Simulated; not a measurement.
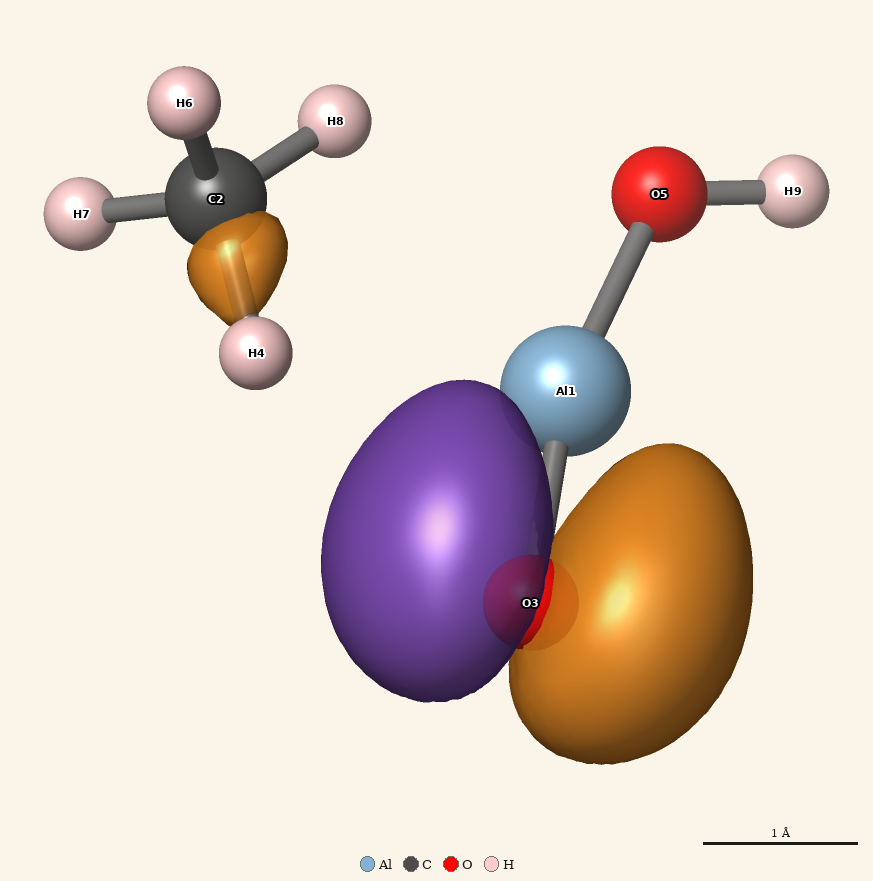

Figure. AlHO2···CH4. The HOMO at ±0.15 Å⁻³ᐟ² (orange and purple are the two phases), seen at a tilt.

The product side of a reaction path; geometry: PBE0-D4/def2-TZVP.

Theory: RKS PBE0-D4/def2-TZVPP.

```csv
atom,x (Å),y (Å),z (Å)
Al,-1.0691,0.3242,-0.7667
C,1.1582,-0.5700,0.3235
O,-1.0180,-0.3349,-2.2222
H,0.8055,-0.7968,-0.6972
O,-1.4847,1.1789,0.6247
H,2.1275,-0.0820,0.2352
H,1.2457,-1.5141,0.8587
H,0.5104,0.0880,0.9187
H,-2.2756,1.7067,0.7253
```

**What is the character of this orbital?**

It lies mainly on O3 (about 80 %); largely a lone pair of O3. Its energy is −6.98 eV.

Timing: the PBE0-D4/def2-TZVPP run behind this (9 atoms in its input) took 1.6 s of wall time on 4 threads of Arm Neoverse V2. The host was shared with other jobs. The program was a development build.
